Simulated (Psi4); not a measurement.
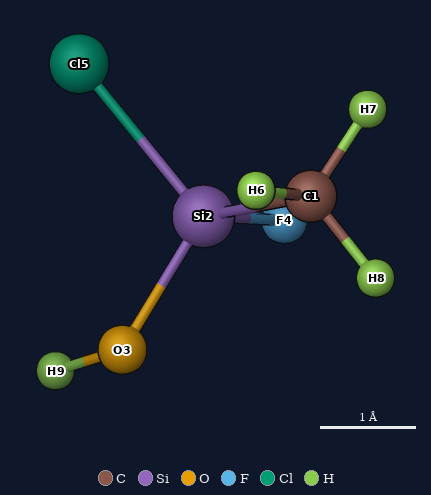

**Figure 1.** The structure as given in the input (ball-and-stick view, seen at a tilt; atoms are numbered from 1 in the order of the input). Bond lengths as drawn: Cl–Si 2.08 Å, C–H 1.10 Å, C–Si 1.85 Å, F–Si 1.63 Å, H–O 0.96 Å and O–Si 1.65 Å.

**Single-point calculation of CH₄ClFOSi (charge −1)**

System: CH₄ClFOSi, charge −1, multiplicity 2.
Method: B3LYP/def2-SVPD, UKS (Psi4 1.11).

The geometry was optimised with B3LYP/def2-SVPD.

### The input (calc.dat)
```
memory 1600 mb

molecule {
  -1 2
  C
  Si 1 r2
  O 2 r3 1 a3
  F 2 r4 3 a4 1 d4
  Cl 2 r5 4 a5 3 d5
  H 1 r6 2 a6 4 d6
  H 1 r7 6 a7 2 d7
  H 1 r8 7 a8 6 d8
  H 3 r9 2 a9 4 d9

  r2 = 1.845075
  r3 = 1.650853
  a3 = 109.57093
  r4 = 1.633903
  a4 = 109.39634
  d4 = 121.22603
  r5 = 2.083794
  a5 = 104.58339
  d5 = -117.888
  r6 = 1.098956
  a6 = 110.33969
  d6 = 178.12471
  r7 = 1.098704
  a7 = 108.7066
  d7 = 121.55721
  r8 = 1.09995
  a8 = 108.75816
  d8 = -117.99764
  r9 = 0.962718
  a9 = 120.56576
  d9 = -65.31686
  symmetry c1
}

set basis def2-SVPD
set reference uks

e_tot, wfn = energy("b3lyp", return_wfn=True)
```

Launched with:
```bash
psi4 -n 1 calc.dat calc.out
```

### What the program printed
```
Psi4 1.11 release

   => Loading Basis Set <=

    Name: DEF2-SVPD
    Role: ORBITAL
    Keyword: BASIS

         ---------------------------------------------------------
                                   SCF
                              UKS Reference
                        1 Threads,   1525 MiB Core
         ---------------------------------------------------------

  ==> Geometry <==

    Molecular point group: c1
    Full point group: C1

    Geometry (in Angstrom), charge = -1, multiplicity = 2:

       Center              X                  Y                   Z               Mass
    ------------   -----------------  -----------------  -----------------  -----------------
         C           -0.276650381835    -0.216485909392    -2.023752417434    12.000000000000
         SI          -0.276650381835    -0.216485909392    -0.178677417434    27.976926534650
         O           -0.276650381835    -1.771965051755     0.374314684935    15.994914619570
         F           -1.594548418062     0.562418655949     0.392366764402    18.998403162730
         CL           1.338482748270     0.827910481676     0.623057317250    34.968852682000
         H            0.627116304818    -0.711461312347    -2.405733328610     1.007825032230
         H           -0.306512481661     0.810921941193    -2.411942890225     1.007825032230
         H           -1.157138652721    -0.760850106220    -2.395636846449     1.007825032230
         H           -0.182194684670    -1.957383571461     1.314274280528     1.007825032230

  Running in c1 symmetry.

  Rotational constants: A =      0.12023  B =      0.07687  C =      0.07456 [cm^-1]
  Rotational constants: A =   3604.27849  B =   2304.54382  C =   2235.25859 [MHz]
  Nuclear repulsion =  308.971840522627929

  Charge       = -1
  Multiplicity = 2
  Electrons    = 59
  Nalpha       = 30
  Nbeta        = 29

  ==> Algorithm <==

  SCF Algorithm Type is DF.
  DIIS enabled.
  MOM disabled.
  Fractional occupation disabled.
  Guess Type is SAD.
  Energy threshold   = 1.00e-06
  Density threshold  = 1.00e-06
  Integral threshold = 1.00e-12

  ==> Primary Basis <==

  Basis Set: DEF2-SVPD
    Blend: DEF2-SVPD
    Number of shells: 63
    Number of basis functions: 149
    Number of Cartesian functions: 159
    Spherical Harmonics?: true
    Max angular momentum: 2

  ==> DFT Potential <==

   => LibXC <=

    Version 7.1.2

   => Composite Functional: B3LYP <=

    B3LYP Hyb-GGA Exchange-Correlation Functional

    Deriv               =              1
    GGA                 =           TRUE
    Meta                =          FALSE

    Exchange Hybrid     =           TRUE
    MP2 Hybrid          =          FALSE

   => Exchange Functionals <=

    0.0800   Slater exchange
    0.7200         Becke 88

   => Exact (HF) Exchange <=

    0.2000               HF

   => Correlation Functionals <=

    0.1900   Vosko, Wilk & Nusair (VWN5_RPA)
    0.8100   Lee, Yang & Parr

   => LibXC Density Thresholds  <==

    XC_HYB_GGA_XC_B3LYP:  1.00E-15

   => Molecular Quadrature <=

    Radial Scheme          =       TREUTLER
    Pruning Scheme         =           NONE
    Nuclear Scheme         =       TREUTLER

    Blocking Scheme        =         OCTREE
    BS radius alpha        =              1
    Pruning alpha          =              1
    Radial Points          =             75
    Spherical Points       =            302
    Total Points           =         194606
    Total Blocks           =           1508
    Max Points             =            256
    Max Functions          =            145
    Weights Tolerance      =       1.00E-15

   => Loading Basis Set <=

    Name: (DEF2-SVPD AUX)
    Role: JKFIT
    Keyword: DF_BASIS_SCF

  ==> Integral Setup <==

  DFHelper Memory: AOs need 0.098 GiB; user supplied 0.434 GiB.
  SCF_SUBTYPE=INCORE selected. In-core MEM_DF algorithm will be used.
  Using in-core AOs.

  ==> MemDFJK: Density-Fitted J/K Matrices <==

    J tasked:                   Yes
    K tasked:                   Yes
    wK tasked:                   No
    Memory [MiB]:               444
    Algorithm:                 Core
    Schwarz Cutoff:           1E-12
    Mask sparsity (%):       0.8198
    Fitting Condition:        1E-10

   => Auxiliary Basis Set <=

  Basis Set: (DEF2-SVPD AUX)
    Blend: DEF2-UNIVERSAL-JKFIT
    Number of shells: 175
    Number of basis functions: 557
    Number of Cartesian functions: 665
    Spherical Harmonics?: true
    Max angular momentum: 4

  Cached 100.0% of DFT collocation blocks in 0.684 [GiB].

  Minimum eigenvalue in the overlap matrix is 4.4439627159E-04.
  Reciprocal condition number of the overlap matrix is 4.7330439187E-05.
    Using symmetric orthogonalization.

  ==> Pre-Iterations <==

  SCF Guess: Superposition of Atomic Densities via on-the-fly atomic UHF (no occupation information).

   -------------------------
    Irrep   Nso     Nmo
   -------------------------
     A        149     149
   -------------------------
    Total     149     149
   -------------------------

  ==> Iterations <==

                           Total Energy        Delta E     RMS |[F,P]|

   @DF-UKS iter SAD:  -964.58610722846265   -9.64586e+02   0.00000e+00
   @DF-UKS iter   1:  -964.48266721388597    1.03440e-01   7.37476e-03 ADIIS/DIIS
   @DF-UKS iter   2:  -963.40111802969943    1.08155e+00   1.26188e-02 ADIIS/DIIS
   @DF-UKS iter   3:  -965.03478225831100   -1.63366e+00   1.95464e-03 ADIIS/DIIS
   @DF-UKS iter   4:  -965.06710162146851   -3.23194e-02   1.09684e-03 ADIIS/DIIS
   @DF-UKS iter   5:  -965.07909665936950   -1.19950e-02   2.27381e-04 ADIIS/DIIS
   @DF-UKS iter   6:  -965.07966793802632   -5.71279e-04   7.29059e-05 DIIS
   @DF-UKS iter   7:  -965.07973883911723   -7.09011e-05   2.83214e-05 DIIS
   @DF-UKS iter   8:  -965.07975037967560   -1.15406e-05   8.97993e-06 DIIS
   @DF-UKS iter   9:  -965.07975245320358   -2.07353e-06   3.29957e-06 DIIS
   @DF-UKS iter  10:  -965.07975273292732   -2.79724e-07   9.26034e-07 DIIS
  Energy and wave function converged.

  ==> Post-Iterations <==

   Electrons on quadrature grid:
      Nalpha   =   29.9999911320 ; deviation = -8.868e-06
      Nbeta    =   28.9999964878 ; deviation = -3.512e-06
      Ntotal   =   58.9999876197 ; deviation = -1.238e-05

   @Spin Contamination Metric:   1.790279724E-04
   @S^2 Expected:                7.500000000E-01
   @S^2 Observed:                7.501790280E-01
   @S   Expected:                5.000000000E-01
   @S   Observed:                5.000000000E-01

    Orbital Energies [Eh]
    ---------------------

    Alpha Occupied:

       1A   -101.365909     2A    -66.069516     3A    -24.542633
       4A    -18.998808     5A    -10.049615     6A     -9.317558
       7A     -7.083737     8A     -7.078140     9A     -7.078028
      10A     -5.219693    11A     -3.583994    12A     -3.583208
      13A     -3.579911    14A     -1.021077    15A     -0.850032
      16A     -0.683789    17A     -0.574877    18A     -0.421975
      19A     -0.367373    20A     -0.317231    21A     -0.306131
      22A     -0.285176    23A     -0.280715    24A     -0.274369
      25A     -0.235065    26A     -0.212584    27A     -0.205019
      28A     -0.186135    29A     -0.178518    30A      0.083748

    Alpha Virtual:

      31A      0.138487    32A      0.147428    33A      0.169131
      34A      0.185863    35A      0.186694    36A      0.196187
      37A      0.209010    38A      0.213302    39A      0.217989
      40A      0.221578    41A      0.230413    42A      0.240903
      43A      0.256263    44A      0.266302    45A      0.269801
      46A      0.275986    47A      0.301089    48A      0.318472
      49A      0.323896    50A      0.347355    51A      0.364758
      52A      0.368880    53A      0.375050    54A      0.383801
      55A      0.404400    56A      0.412273    57A      0.430057
      58A      0.437945    59A      0.447218    60A      0.454125
      61A      0.459913    62A      0.461445    63A      0.467061
      64A      0.485216    65A      0.488906    66A      0.498611
      67A      0.510838    68A      0.514741    69A      0.519383
      70A      0.537004    71A      0.549402    72A      0.551159
      73A      0.573384    74A      0.593248    75A      0.605258
      76A      0.610460    77A      0.630681    78A      0.652807
      79A      0.670816    80A      0.722475    81A      0.741707
      82A      0.750469    83A      0.767935    84A      0.779602
      85A      0.788845    86A      0.808914    87A      0.847223
      88A      0.861036    89A      0.880418    90A      0.907152
      91A      0.936030    92A      0.965337    93A      0.987915
      94A      1.007283    95A      1.036279    96A      1.052459
      97A      1.077804    98A      1.083530    99A      1.098666
     100A      1.110484   101A      1.127568   102A      1.135092
     103A      1.139719   104A      1.154424   105A      1.186350
     106A      1.214870   107A      1.230764   108A      1.242036
     109A      1.266829   110A      1.322418   111A      1.344993
     112A      1.391959   113A      1.444488   114A      1.535395
     115A      1.569974   116A      1.617187   117A      1.714669
     118A      1.741373   119A      1.764073   120A      1.791200
     121A      1.838018   122A      1.884249   123A      1.939719
     124A      1.984065   125A      2.011534   126A      2.044105
     127A      2.056573   128A      2.156391   129A      2.164602
     130A      2.181707   131A      2.239158   132A      2.292582
     133A      2.456840   134A      2.468190   135A      2.634088
     136A      2.636667   137A      2.907120   138A      3.024167
     139A      3.077315   140A      3.172975   141A      3.182349
     142A      3.183943   143A      3.338554   144A      3.502770
     145A      3.523509   146A      3.543904   147A      3.550653
     148A      3.701829   149A      4.003316

    Beta Occupied:

       1A   -101.365555     2A    -66.069238     3A    -24.542057
       4A    -18.996905     5A    -10.047839     6A     -9.317070
       7A     -7.083316     8A     -7.077800     9A     -7.077683
      10A     -5.219253    11A     -3.583671    12A     -3.582907
      13A     -3.579577    14A     -1.019879    15A     -0.846069
      16A     -0.682102    17A     -0.572624    18A     -0.419780
      19A     -0.366085    20A     -0.316148    21A     -0.305184
      22A     -0.284278    23A     -0.279374    24A     -0.272995
      25A     -0.233575    26A     -0.210851    27A     -0.203401
      28A     -0.184991    29A     -0.177146

    Beta Virtual:

      30A      0.117727    31A      0.153421    32A      0.156012
      33A      0.173283    34A      0.187656    35A      0.190409
      36A      0.200030    37A      0.213258    38A      0.218496
      39A      0.220689    40A      0.227346    41A      0.233211
      42A      0.247940    43A      0.260315    44A      0.271591
      45A      0.272614    46A      0.279402    47A      0.301987
      48A      0.321459    49A      0.325964    50A      0.349779
      51A      0.367682    52A      0.371238    53A      0.377782
      54A      0.387149    55A      0.406138    56A      0.416057
      57A      0.433353    58A      0.443210    59A      0.450242
      60A      0.455916    61A      0.461677    62A      0.463813
      63A      0.469499    64A      0.487817    65A      0.491529
      66A      0.502035    67A      0.514329    68A      0.517324
      69A      0.523237    70A      0.540007    71A      0.553146
      72A      0.556948    73A      0.575196    74A      0.595463
      75A      0.607479    76A      0.612241    77A      0.631798
      78A      0.655498    79A      0.674881    80A      0.723927
      81A      0.744909    82A      0.752661    83A      0.770330
      84A      0.780997    85A      0.790698    86A      0.810487
      87A      0.848680    88A      0.862097    89A      0.882040
      90A      0.908939    91A      0.937745    92A      0.967713
      93A      0.989256    94A      1.008712    95A      1.037736
      96A      1.053738    97A      1.079294    98A      1.084997
      99A      1.100312   100A      1.111895   101A      1.128891
     102A      1.136653   103A      1.140533   104A      1.156305
     105A      1.187748   106A      1.216439   107A      1.232079
     108A      1.243454   109A      1.268076   110A      1.325701
     111A      1.346692   112A      1.393097   113A      1.445379
     114A      1.536321   115A      1.571091   116A      1.618094
     117A      1.715692   118A      1.742341   119A      1.764931
     120A      1.791555   121A      1.839157   122A      1.885320
     123A      1.940157   124A      1.985283   125A      2.013059
     126A      2.045099   127A      2.058198   128A      2.158288
     129A      2.166263   130A      2.182881   131A      2.241580
     132A      2.293623   133A      2.460042   134A      2.473510
     135A      2.635641   136A      2.638272   137A      2.908782
     138A      3.025821   139A      3.079723   140A      3.175580
     141A      3.184100   142A      3.185662   143A      3.340518
     144A      3.503089   145A      3.523971   146A      3.544396
     147A      3.551163   148A      3.702531   149A      4.007183

    Final Occupation by Irrep:
              A
    DOCC [    29 ]
    SOCC [     1 ]
    NA   [    30 ]
    NB   [    29 ]

  @DF-UKS Final Energy:  -965.07975273292732

   => Energetics <=

    Nuclear Repulsion Energy =            308.9718405226279287
    One-Electron Energy =               -1956.9546045343352034
    Two-Electron Energy =                 743.6789075163619600
    DFT Exchange-Correlation Energy =     -60.7758962375819323
    Empirical Dispersion Energy =           0.0000000000000000
    VV10 Nonlocal Energy =                  0.0000000000000000
    Total Energy =                       -965.0797527329273180

  UHF NO Occupations:
  HONO-2 :   28  A 1.9999854
  HONO-1 :   29  A 1.9999577
  HONO-0 :   30  A 1.0000000
  LUNO+0 :   31  A 0.0000423
  LUNO+1 :   32  A 0.0000146
  LUNO+2 :   33  A 0.0000089
  LUNO+3 :   34  A 0.0000077

Computation Completed

Properties will be evaluated at   0.000000,   0.000000,   0.000000 [a0]

Properties computed using the SCF density matrix

 Multipole Moments:

 ------------------------------------------------------------------------------------
     Multipole            Electronic (a.u.)      Nuclear  (a.u.)        Total (a.u.)
 ------------------------------------------------------------------------------------

 L = 1.  Multiply by 2.5417464519 to convert [e a0] to [Debye]
 Dipole X            :          0.6622518           -0.6834558           -0.0212041
 Dipole Y            :          4.5566451           -3.7567105            0.7999347
 Dipole Z            :          5.7724773           -6.4727738           -0.7002965
 Magnitude           :                                                    1.0633721

 ------------------------------------------------------------------------------------

	total time  =         16 seconds =       0.27 minutes

    Psi4 run time: 0:00:16.17
```

### Key numbers

- outcome: converged
- total energy: −965.079753 hartree
- basis functions: 149
- ⟨S²⟩: 0.750
- hardware: 1 thread of Intel Xeon (Sapphire Rapids), 32 GiB of memory available, shared host
- wall time: 17 s
- peak memory: 1 GiB

### Remarks

Further notes kept with the run: unbound anion.
